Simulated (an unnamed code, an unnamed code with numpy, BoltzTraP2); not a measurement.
# RbAgBr2 (invented, alpha-NaFeO2 type): Seebeck coefficient, 900 K against p-type doping, fitted and tested on a withheld row

System: RbAgBr2 (invented, alpha-NaFeO2 type), 1 Rb, 1 Ag and 2 Br in the cell, space group R-3m. Cell as run: a = 7.451, b = 7.451, c = 7.451 Å, angles 33.4, 33.4, 33.4°, 4 atoms. From the study “RbAgBr2 (invented, alpha-NaFeO2 type): band edges, effective masses and transport”.

Method: DFT LDA, scalar-relativistic, plane waves, PAW (unnamed code). Settings shared by all rows: cutoff 420 eV. Semilocal functionals usually give gaps that are too small, and light masses that are too light along with them. Spin–orbit coupling is left out, which can shift and split bands of the heavier elements. The structure was built on a prototype and is not known to exist; its stability against other structures was not tested.

Boltzmann transport in rigid bands with a constant relaxation time, without phonon drag. Mean of the diagonal.

The table, with one value held back:

```tsv
p-type doping (cm⁻³)	Seebeck coefficient, 900 K (μV/K)
1.000e17	1035.0
1.000e18	838.2
3.000e18	743.6
1.000e19	639.8
3.000e19	545.2
1.000e20	441.7
3.000e20	347.6
1.000e21	?
```

Fit the rows given and predict the Seebeck coefficient, 900 K at p-type doping = 1.000e21 cm⁻³.

**Law.** For a non-degenerate semiconductor the Seebeck coefficient moves by (k/e) ln 10 = 198 μV/K for each decade of carriers, a straight line in log10 n. Only rows with |S| over 200 μV/K (a picked bound, near the onset of degeneracy) and past any maximum of |S| are used. In symbols, S = c0 + c1 log10 n, with Seebeck coefficient, 900 K in μV/K.

**Fit.** Least squares on 7 rows: the means are 18.9187 for log10 n and 655.871 for the value; the sums about the means are Sxx = 8.63634 and Sxy = -1708.75. So c1 = Sxy/Sxx = -197.855 and c0 = 655.871 − c1 × 18.9187 = 4399.04.

```tsv
p-type doping (cm⁻³)	log10 n	computed	fit	computed − fit
1.000e17	17	1035.0	1035.51	-0.51
1.000e18	18	838.2	837.65	0.55
3.000e18	18.477	743.6	743.27	0.33
1.000e19	19	639.8	639.80	0.00
3.000e19	19.477	545.2	545.42	-0.22
1.000e20	20	441.7	441.94	-0.24
3.000e20	20.477	347.6	347.56	0.04
```

The slope is -198 μV/K a decade, 100 % of the non-degenerate 198.

**Prediction.** At p-type doping = 1.000e21 cm⁻³, log10 n = 21, so the law predicts 244.09 μV/K. The computed value is 245.5 μV/K, 1.41 above the prediction (0.6 % of it). The row lies beyond the fitted rows, so this is an extrapolation. The miss is 4.3 times the rms residual of the fit, 0.33.

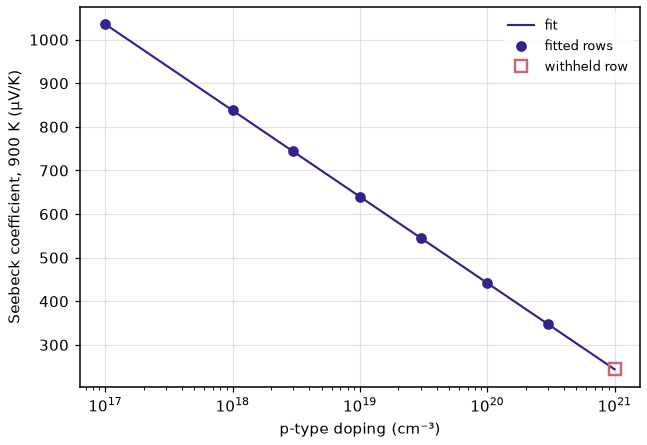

The rows, the fitted law and the withheld row.

Measured cost of this study's runs, whether or not they are used above (unnamed code, LDA, RbAgBr2, 4 atoms, cutoff 420 eV), all on 2 threads of AMD EPYC 9R45 (Zen 5), shared host:

| run | k-mesh | dense mesh | runs | wall time |
| --- | --- | --- | --- | --- |
| SCF | 6×6×6 | – | 1 | 1.1 s |
| cell relaxation | 6×6×6 | – | 1 | 6.6 s |
| cell relaxation | 9×9×9 | – | 2 | 6.3 to 8 s each |
| SCF | 9×9×9 | – | 1 | 1.9 s |
| SCF, dense-mesh levels and bands, from a saved state | 9×9×9 | 18×18×18 | 1 | 12 s |
| SCF and states at listed k-points, from a saved state | 9×9×9 | – | 1 | 4.6 s |

[Launcher and loader lines and one remark on files are left out of these logs.]

[Logs are printed without paths, hosts, clocks, repeated set-up lines and the standing remarks that a program may print on its own settings, such as how far it seeks lower states.]

[Hosts, paths, dates, database ids (printed as entryN), source tags and the programs' standing remarks are cut or masked in the printed files.]
